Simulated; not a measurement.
# Cooling Bi7.4O65.4Te27.2 (162 atoms) from the melt by DFT dynamics, part 2 of 7

What local order forms when Bi7.4O65.4Te27.2 (162 atoms) is quenched by DFT dynamics?

Kohn-Sham DFT, PBE+D3(BJ), PAW (set soft_2, large core), plane waves.

The cell: 12 Bi, 106 O and 44 Te. Sampling is at Γ alone, for a cell whose shortest periodic width is 14 Å. The levels lack spin–orbit coupling.

So far. Step 3 (Melting at 1800 K): Over the second half of 600 fs the temperature averages 2008 K, falling from about 2194 to 1931 K (means over the first and last quarter of that half). From first frame to last O has the largest mean square displacement, 4.8 Å² at the end; the farthest move is 4.37 Å. By the end of the lags followed (0.30 ps), the least mobile element has a mean square displacement of 0.62 Å², too little over such short lags to show that the memory of the start is lost.

### 4. Liquid at 1350 K

The hot cell is sampled with a Nosé–Hoover thermostat, which disturbs diffusion little, and with stress on.

The input, input.yaml:

```yaml
crystal:
  lattice:
    - [13.9311, 0.0, 0.0]
    - [0.0, 13.9311, 0.0]
    - [0.0, 0.0, 13.9311]
  atoms:
    - { symbol: Bi, position: [0.45534, 0.12776, 0.67223] }
    - { symbol: Bi, position: [0.36484, 0.67357, 0.43888] }
    - { symbol: Bi, position: [0.10067, 0.92502, 0.07421] }
    - { symbol: Bi, position: [0.97914, 0.8856, 0.33784] }
    - { symbol: Bi, position: [0.95724, 0.30107, 0.81873] }
    - { symbol: Bi, position: [0.77754, 0.6519, 0.92047] }
    - { symbol: Bi, position: [0.71207, 0.09261, 0.75764] }
    - { symbol: Bi, position: [0.34149, 0.98414, 0.04762] }
    - { symbol: Bi, position: [0.17758, 0.06334, 0.57292] }
    - { symbol: Bi, position: [0.46368, 0.5926, 0.05066] }
    - { symbol: Bi, position: [0.61646, 0.57736, 0.39148] }
    - { symbol: Bi, position: [0.95616, 0.59577, 0.28682] }
    - { symbol: O, position: [0.23762, 0.89998, 0.95651] }
    - { symbol: O, position: [0.4212, 0.70395, 0.77622] }
    - { symbol: O, position: [0.16089, 0.12901, 0.70916] }
    - { symbol: O, position: [0.59333, 0.44234, 0.98682] }
    - { symbol: O, position: [0.81103, 0.48689, 0.94123] }
    - { symbol: O, position: [0.56315, 0.83065, 0.95595] }
    - { symbol: O, position: [0.45028, 0.36562, 0.33948] }
    - { symbol: O, position: [0.16873, 0.69012, 0.55352] }
    - { symbol: O, position: [0.27948, 0.53566, 0.50851] }
    - { symbol: O, position: [0.99552, 0.41463, 0.40109] }
    - { symbol: O, position: [0.16864, 0.96748, 0.7237] }
    - { symbol: O, position: [0.16957, 0.75622, 0.10667] }
    - { symbol: O, position: [0.38497, 0.48644, 0.12936] }
    - { symbol: O, position: [0.17802, 0.10221, 0.00945] }
    - { symbol: O, position: [0.40288, 0.26902, 0.72319] }
    - { symbol: O, position: [0.1655, 0.6757, 0.75776] }
    - { symbol: O, position: [0.86646, 0.48085, 0.16014] }
    - { symbol: O, position: [0.16354, 0.92007, 0.39809] }
    - { symbol: O, position: [0.02074, 0.01047, 0.83039] }
    - { symbol: O, position: [0.35981, 0.13652, 0.0955] }
    [... 124 atom lines left out ...]
    - { symbol: Te, position: [0.51965, 0.59201, 0.81652] }
    - { symbol: Te, position: [0.36788, 0.25527, 0.16012] }
    - { symbol: Te, position: [0.81942, 0.9218, 0.60232] }
    - { symbol: Te, position: [0.69658, 0.40298, 0.92023] }
    - { symbol: Te, position: [0.73971, 0.97016, 0.33929] }
    - { symbol: Te, position: [0.80295, 0.29858, 0.19947] }
kpoints:
  mp_grid: { grid: [1, 1, 1] }
hamiltonian:
  xc: pbe
  pseudopotentials: { kind: paw, core: large }
  dispersion: d3bj
scf:
  occupations: { method: fermi_dirac, width: 0.116 }
output:
  forces: true
  stress: true
md:
  timestep: 2
  n_steps: 260
  ensemble: nvt_nose_hoover
  temperature: 1350
  initial_velocities: maxwell_boltzmann
  seed: 1712
```

Run with:

```
$ dft run input.yaml --threads 32 --pin off --max-ram 92160MiB --backend cuda --events-out ev --progress --plain --runs-dir out --max-vram 78GiB
```

Numbers of over 12 decimals in the logs are rounded to 6 here.

Output:

```text
[...]
Warning: output.stress: scf.convergence.dr2_threshold = 1e-7 eV (the SCF's general default) is looser than the 1.08e-8 eV advised for a printed stress (1e-10 eV for each atom of the cell: 162, of which 108 are counted). What an SCF threshold leaves in a stress goes as its square root, and in the free energy as the threshold itself, and one threshold admits the most on a small cell: [...]
[...]
Crystal: 162 atoms, lattice volume = 2703.686 Å³
Basis set: ecut = 420 eV, 52635 PW (Γ), exchange–correlation on 192×192×192 points (8 copies of the dense FFT grid, shifted against one another)
Bands: 707, of which v1, the nominal top of the filled ones, is band 540 counted from 1 (539 counted from 0)
Symmetry: 1 space group operations
k-points: 1
[...]
SCF iter   1: F=—  HF=-426430.418395 eV  |F-HF|=—  |Δ(HF+E_count)|=         —  Δρ=9.33e-2  dr2=4.64e2  ethr=3.10e-3  ⟨swp⟩=6.0  Hψ=2815  notcnv=0  defer=13
[...]
SCF iter   2: F=—  HF=-426596.381651 eV  |F-HF|=—  |Δ(HF+E_count)|=    1.66e2  Δρ=2.04e-1  dr2=2.00e3  ethr=3.10e-3  ⟨swp⟩=6.0  Hψ=2094  notcnv=0  defer=83  recentre
[...]
SCF 1 converged in 23 iterations: F = -426352.352350 eV  dr2 = 3.51e-8
[...]
md step    18: t =    36.00 fs  T =  1673.3 K  F+E_penalty+E_count = -426359.63998253 eV  E_kin = 34.822561 eV  conserved = -426324.28843094 eV  P_inst = 4.1193 GPa  (12 SCF iters, 3 dispersion substeps)
[... from here on, the SCF cycles and remarks between the steps are left out ...]
md step    45: t =    90.00 fs  T =  1665.1 K  F+E_penalty+E_count = -426362.66922517 eV  E_kin = 34.652442 eV  conserved = -426324.30149500 eV  P_inst = 3.5537 GPa  (11 SCF iters)
md step    72: t =   144.00 fs  T =  1609.6 K  F+E_penalty+E_count = -426365.06616541 eV  E_kin = 33.497381 eV  conserved = -426324.29897578 eV  P_inst = 3.2398 GPa  (9 SCF iters)
md step    99: t =   198.00 fs  T =  1517.6 K  F+E_penalty+E_count = -426366.03591637 eV  E_kin = 31.582324 eV  conserved = -426324.30014458 eV  P_inst = 3.3164 GPa  (9 SCF iters)
md step   126: t =   252.00 fs  T =  1400.9 K  F+E_penalty+E_count = -426366.57990231 eV  E_kin = 29.154752 eV  conserved = -426324.29498095 eV  P_inst = 2.1544 GPa  (9 SCF iters)
md step   153: t =   306.00 fs  T =  1491.3 K  F+E_penalty+E_count = -426371.57082673 eV  E_kin = 31.035815 eV  conserved = -426324.32458864 eV  P_inst = 2.1191 GPa  (10 SCF iters)
md step   180: t =   360.00 fs  T =  1420.8 K  F+E_penalty+E_count = -426372.90750221 eV  E_kin = 29.568783 eV  conserved = -426324.31836669 eV  P_inst = 4.4244 GPa  (19 SCF iters)
md step   207: t =   414.00 fs  T =  1322.4 K  F+E_penalty+E_count = -426373.63347365 eV  E_kin = 27.519613 eV  conserved = -426324.32213797 eV  P_inst = 3.5906 GPa  (9 SCF iters)
md step   225: t =   450.00 fs  T =  1278.7 K  F+E_penalty+E_count = -426373.98016566 eV  E_kin = 26.610549 eV  conserved = -426324.34231276 eV  P_inst = 1.9390 GPa  (8 SCF iters)
md step   228: t =   456.00 fs  T =  1315.3 K  F+E_penalty+E_count = -426374.87112115 eV  E_kin = 27.372150 eV  conserved = -426324.33093160 eV  P_inst = 2.2242 GPa  (7 SCF iters)
md step   231: t =   462.00 fs  T =  1345.8 K  F+E_penalty+E_count = -426375.64698342 eV  E_kin = 28.007512 eV  conserved = -426324.33614046 eV  P_inst = 2.5918 GPa  (7 SCF iters)
md step   234: t =   468.00 fs  T =  1350.5 K  F+E_penalty+E_count = -426375.88396271 eV  E_kin = 28.104839 eV  conserved = -426324.34159736 eV  P_inst = 2.8930 GPa  (6 SCF iters)
md step   237: t =   474.00 fs  T =  1316.8 K  F+E_penalty+E_count = -426375.29612000 eV  E_kin = 27.403093 eV  conserved = -426324.32610023 eV  P_inst = 3.1174 GPa  (8 SCF iters)
md step   240: t =   480.00 fs  T =  1320.6 K  F+E_penalty+E_count = -426375.50967997 eV  E_kin = 27.481961 eV  conserved = -426324.33874188 eV  P_inst = 3.1319 GPa  (12 SCF iters)
md step   243: t =   486.00 fs  T =  1311.0 K  F+E_penalty+E_count = -426375.42609290 eV  E_kin = 27.283289 eV  conserved = -426324.33731336 eV  P_inst = 3.1382 GPa  (7 SCF iters)
md step   246: t =   492.00 fs  T =  1306.3 K  F+E_penalty+E_count = -426375.42744915 eV  E_kin = 27.185693 eV  conserved = -426324.32746712 eV  P_inst = 2.9975 GPa  (7 SCF iters)
md step   249: t =   498.00 fs  T =  1344.4 K  F+E_penalty+E_count = -426376.34028265 eV  E_kin = 27.977304 eV  conserved = -426324.34435909 eV  P_inst = 2.5839 GPa  (7 SCF iters)
md step   252: t =   504.00 fs  T =  1342.8 K  F+E_penalty+E_count = -426376.41255981 eV  E_kin = 27.945615 eV  conserved = -426324.34393084 eV  P_inst = 2.3318 GPa  (8 SCF iters)
md step   255: t =   510.00 fs  T =  1294.7 K  F+E_penalty+E_count = -426375.50232730 eV  E_kin = 26.942943 eV  conserved = -426324.33575979 eV  P_inst = 2.4657 GPa  (9 SCF iters)
md step   258: t =   516.00 fs  T =  1252.0 K  F+E_penalty+E_count = -426374.70313148 eV  E_kin = 26.055162 eV  conserved = -426324.33504806 eV  P_inst = 2.7921 GPa  (9 SCF iters)
md step   259: t =   518.00 fs  T =  1244.4 K  F+E_penalty+E_count = -426374.57090103 eV  E_kin = 25.896111 eV  conserved = -426324.33535547 eV  P_inst = 2.8897 GPa  (9 SCF iters)
md step   260: t =   520.00 fs  T =  1239.8 K  F+E_penalty+E_count = -426374.50029790 eV  E_kin = 25.802248 eV  conserved = -426324.33380740 eV  P_inst = 2.9676 GPa  (13 SCF iters)
SCF converged after 13 iterations
Free energy (F): -426374.500298 eV
[...]
Internal energy: -426374.268770 eV  (E = F + TS)
E sigma→0 (E₀):  -426374.384534 eV
Entropy (-TS):   -0.231528 eV (-1.429 meV/atom)
Fermi energy:    6.811567 eV
[...]
--- Forces (eV/Å), atoms counted from 1 ---
[... 162 lines of forces left out ...]
  max |Σ_I F_I| component: 2.73e-4 eV/Å
--- Stress (GPa, compression-positive) ---
        2.043959      -0.229090       0.027016
       -0.229090       0.065317      -0.439458
        0.027016      -0.439458       3.716543
  P = ⅓ Tr σ = 1.9419 GPa (19.419 kbar)
--- MD trajectory: 260 steps, t = 0.0 → 520.0 fs ---
[...]
conserved energy: peak-to-peak 9.258e-2 eV (5.715e-4 eV/atom) over 520.0 fs
```

Run time: 3.7 min. Hardware: 1 × NVIDIA GB200 with 32 threads of Arm Neoverse V2, shared host; peak memory 2 GiB; 15 min of CPU time.

That memory is the host's.

The program notes that the SCF threshold is loose for the stress.

Rows from the run:

```
time (fs)  T (K)  potential (meV/atom)  conserved (meV/atom)
      0.0   1350                   0.0                  0.00
     36.0   1673                 -45.0                 -0.19
     72.0   1398                 -21.9                  0.01
    108.0   1671                 -72.4                 -0.28
    144.0   1610                 -78.5                 -0.25
    174.0   1584                 -84.7                 -0.29
    210.0   1528                 -90.3                 -0.37
    246.0   1338                 -77.9                 -0.18
    276.0   1512                -110.1                 -0.29
    312.0   1448                -115.2                 -0.36
    346.0   1413                -121.9                 -0.43
    378.0   1535                -147.3                 -0.50
    414.0   1322                -131.4                 -0.40
    450.0   1279                -133.5                 -0.52
    486.0   1311                -142.4                 -0.49
    520.0   1240                -136.7                 -0.47
```

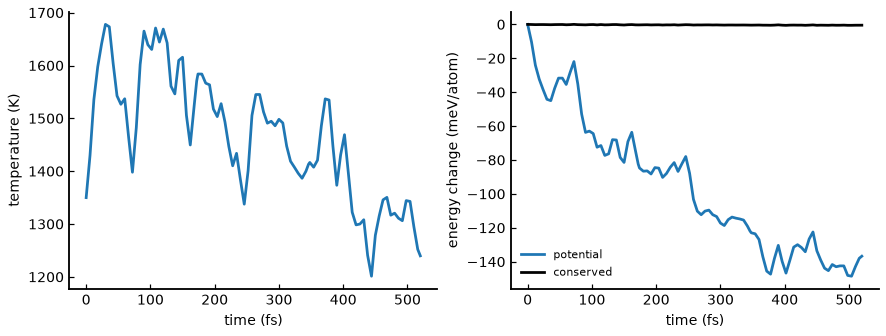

Temperature and energies against time.

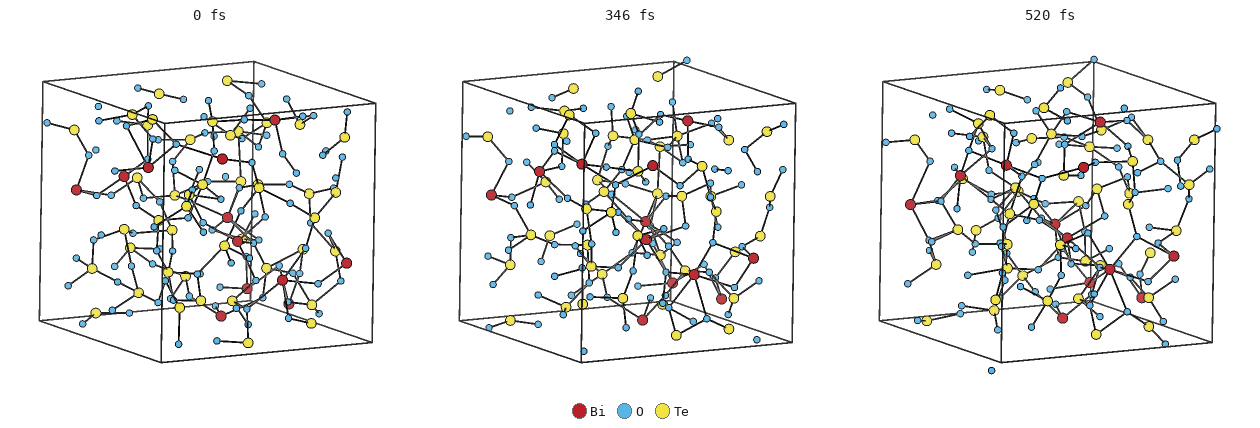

3 frames of the run. Bonds to atoms that aren't drawn are left out.

Mean square displacement from the first frame to the last: Bi 0.89 Å², O 2.1 Å², Te 1.1 Å².

Table of mean square displacement by time lag:

```
time lag (fs)  Bi (Å²)  O (Å²)  Te (Å²)
            2   6.2e-5  9.2e-4   1.2e-4
           12  0.00220  0.0313  0.00416
           34   0.0168   0.173   0.0303
           44   0.0273   0.237   0.0481
           66   0.0566   0.371   0.0963
           76   0.0722   0.426    0.121
           88   0.0921   0.485    0.151
          108    0.127   0.577    0.203
          120    0.149   0.632    0.234
          140    0.187   0.716    0.284
          152    0.209   0.762    0.313
          174    0.249   0.843    0.365
          184    0.267   0.878    0.388
          194    0.284   0.913    0.411
          216    0.319   0.998    0.459
          226    0.334    1.04    0.481
          248    0.369    1.12    0.529
          260    0.389    1.16    0.555
```

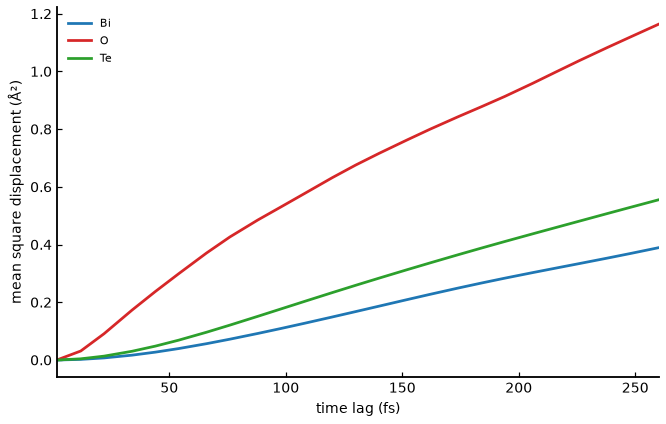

Mean square displacement, plotted against time lag.

Over the second half of 520 fs the temperature averages 1393 K, falling from about 1485 to 1311 K (means over the first and last quarter of that half). The conserved energy stays within 0.57 meV/atom, peak to peak. From first frame to last O has the largest mean square displacement, 2.1 Å² at the end; the farthest move is 4.74 Å. By the end of the lags followed (0.26 ps), the least mobile element has a mean square displacement of 0.39 Å², too little over such short lags to show that the memory of the start is lost. The potential energy still drifts by -17 meV/atom between the last two quarters, so the cell isn't at equilibrium and its averages are those of a relaxing fluid. The run spans 0.52 ps, too short for its means to be equilibrium values.

### 5. Local order late in the run

The g(r) is a mean over the second half; what follows it is taken at the last frame.

Density 6.03 g/cm³, 16.69 Å³ an atom.

Mean of 15 frames. Pair distribution functions g(r), in bins of 0.2 Å:

```
r (Å)  total   O-O  O-Te  O-Bi  Te-Te  Te-Bi  Bi-Bi
 1.40   0.04  0.10  0.00  0.00   0.00   0.00   0.00
 1.60   0.03  0.07  0.01  0.00   0.00   0.00   0.00
 1.80   0.82  0.00  2.29  0.02   0.00   0.00   0.00
 2.00   1.59  0.00  4.29  0.70   0.00   0.00   0.00
 2.20   0.91  0.04  1.62  3.25   0.00   0.00   0.00
 2.40   0.85  0.46  1.02  2.95   0.00   0.00   0.00
 2.60   1.08  1.44  0.72  2.09   0.02   0.00   0.00
 2.80   1.21  2.01  0.67  1.02   0.02   0.00   0.00
 3.00   1.02  1.74  0.58  0.61   0.19   0.06   0.00
 3.20   0.93  1.39  0.64  0.53   0.64   0.40   0.00
 3.40   0.89  0.99  0.70  0.42   1.46   1.79   0.00
 3.60   0.95  0.87  0.73  0.44   2.12   2.83   1.07
 3.80   0.93  0.78  0.79  0.67   1.82   2.71   1.37
 4.00   0.98  0.79  0.96  0.78   1.84   2.17   1.11
 4.20   1.02  0.88  1.04  1.04   1.46   1.47   0.84
 4.40   1.12  0.98  1.22  1.14   1.03   1.50   1.82
 4.60   1.11  1.02  1.29  1.13   0.80   0.84   1.76
 4.80   1.05  1.02  1.15  1.26   0.60   0.86   0.30
 5.00   1.02  1.02  1.08  1.19   0.82   0.58   0.12
 5.20   1.01  1.06  1.03  1.09   0.84   0.46   0.07
 5.40   0.96  1.02  0.93  0.99   0.99   0.48   0.20
 5.60   0.94  1.01  0.94  0.92   0.74   0.73   0.63
 5.80   0.98  0.99  1.02  0.95   0.85   0.90   0.98
 6.00   0.97  0.97  0.99  1.03   0.87   1.00   0.44
 6.20   0.98  0.98  0.97  0.99   0.90   1.16   0.49
 6.40   0.98  0.98  0.97  1.04   0.94   1.06   0.88
 6.60   1.01  0.99  0.99  1.06   1.06   1.08   1.34
 6.80   1.02  1.02  0.99  0.94   1.10   1.32   0.93
```

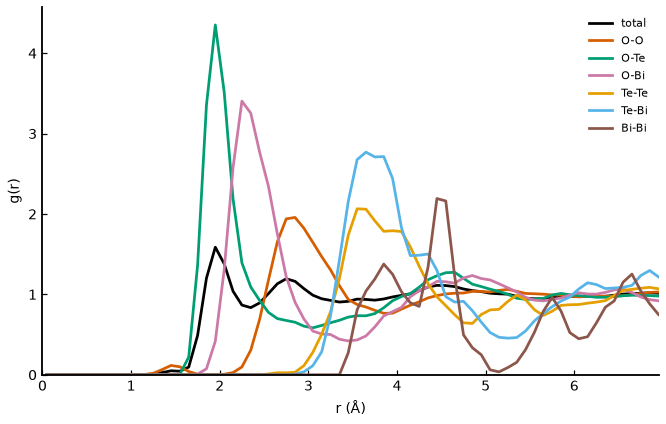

Pair distribution functions, lightly smoothed.

Bonds by pair of elements; cutoffs follow the first minimum of g(r), held within bounds set by covalent radii, and pairs that aren't listed don't count as bonded:

```
pair A-B  cutoff (Å)  bonds  mean length (Å)  spread (Å)  shortest (Å)  B about A  A about B
    O-Te        2.49    168             2.06       0.187          1.73       1.58       3.82
    O-Bi        2.85     67             2.43       0.212          1.99      0.632       5.58
```

The cutoff for O-Bi falls short of the minimum of g(r), so counts run low and odd coordinations can be artefacts.

How many atoms have how many bonded neighbours:

```
element  mean   1   2   3   4  5  6  9
     Bi  5.58   0   0   0   2  4  5  1
      O  2.22  11  62  32   1  0  0  0
     Te  3.82   0   1  15  20  7  1  0
```

[end of part 2 of 7]

[Logs are printed without paths, hosts, clocks, repeated set-up lines and the standing remarks that a program may print on its own settings, such as how far it seeks lower states.]

[Hosts, paths, dates, database ids (printed as entryN), source tags and the programs' standing remarks are cut or masked in the printed files.]
